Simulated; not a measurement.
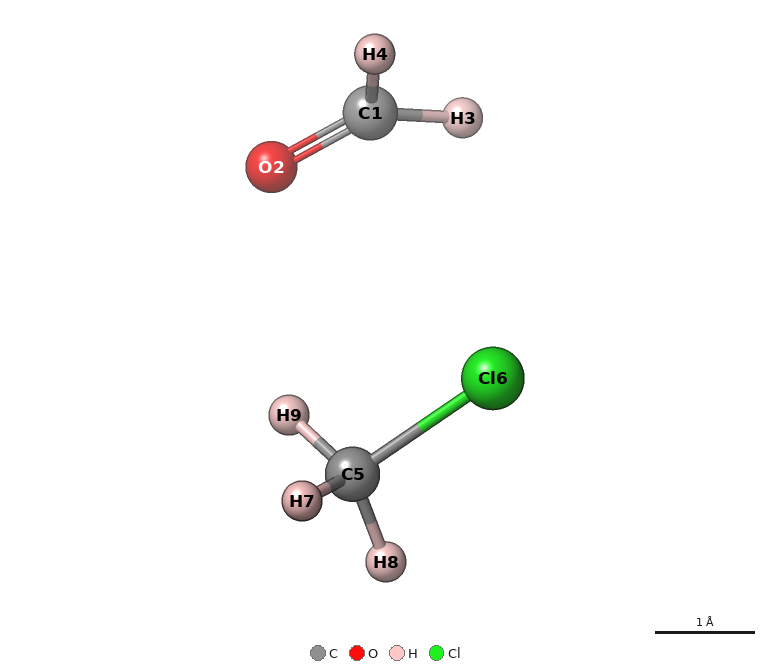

Figure made from data computed with an electronic-structure code.

Orthographic view. Depth is shown by fading: the farther an atom, the more it takes the colour of the background. Geometry: a pair of rigid molecules at a changed separation.

Write the connection table.

C1: O2, H3, H4
O2: C1
H3: C1
H4: C1
C5: Cl6, H7, H8, H9
Cl6: C5
H7: C5
H8: C5
H9: C5

The PBE-D4/def2-TZVPPD run behind this (9 atoms in its input) took 0.9 s of wall time on 4 threads (processor not recorded). The program was a development build.
